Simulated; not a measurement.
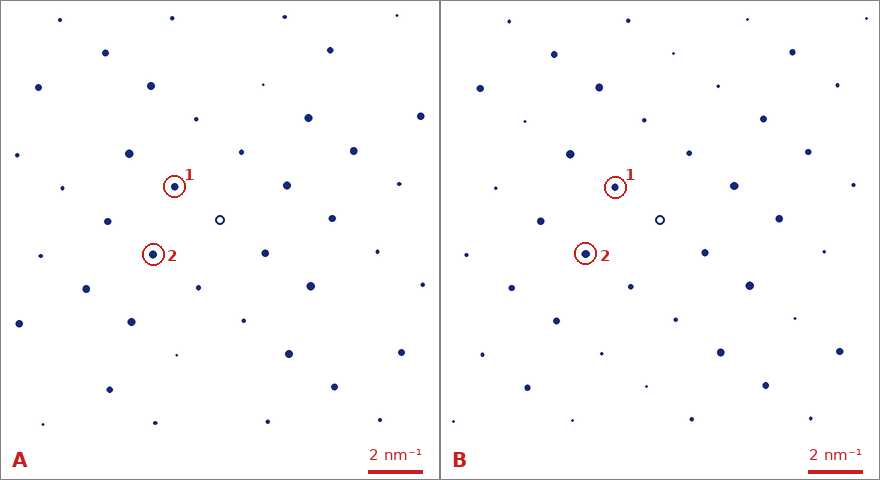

Kinematic electron diffraction patterns (120 kV, B = 0.5 Å², same scale) along [1-10] of the run's own cell, for the start and the end of one relaxation of Ga2As3 with the program, DFT PBE, scalar-relativistic, plane waves, PAW. k mesh 6×6×6. The start is a generated model structure, and the relaxation ends in the nearest stationary point of its symmetry, not necessarily the ground state. Spot 1 is -1 -1 0 and spot 2 is -2 -2 -2 in both.

Start structure:

```
CELL_PARAMETERS angstrom
3.17866 1.83520 6.56234
-3.17866 1.83520 6.56234
0.00000 -3.67040 6.56234
ATOMIC_POSITIONS crystal
Ga 0.36041 0.36041 0.36041
Ga 0.13959 0.13959 0.13959
Ga 0.63959 0.63959 0.63959
Ga 0.86041 0.86041 0.86041
As 0.50446 0.99554 0.25000
As 0.25000 0.50446 0.99554
As 0.99554 0.25000 0.50446
As 0.49554 0.00446 0.75000
As 0.75000 0.49554 0.00446
As 0.00446 0.75000 0.49554
```

### Which pattern belongs to the start structure, and which to the relaxed one?

B is the start: its cell gives d(1) = 4.805 Å, d(2) = 3.281 Å and an angle of 60.8°. A is the relaxed structure, with d(1) = 4.766 Å (-0.8 %), d(2) = 3.555 Å (+8.3 %) and 63.5°.

### Name reflections whose intensity changes strongly on relaxation.

4 4 4 goes from 29 to 73 % of the strongest spot.

### What did the relaxation do to the structure and the energy?

The volume changed by +1.4 % to 23.30 Å³ an atom; with the mean shift removed, the atoms moved by up to 0.13 Å relative to the cell; the space group stayed R-3c (No. 167); the free energy fell by 8.1 meV an atom. Relaxed cell: a = 7.948 Å, b = 7.948 Å, c = 7.948 Å, α = 45.53°, β = 45.53°, γ = 45.53°.

The PBE cell relaxation behind this (10 atoms in its input) needed 2.6 min of wall time on one thread of Intel Xeon 6975P-C (Granite Rapids), with a peak memory of 0.86 GiB. The command was `dft run input.yaml --threads 1 --pin off --max-ram 2560MiB --backend cpu --events-out ev --progress --plain --runs-dir out`. The host was shared, and the program was a development build.
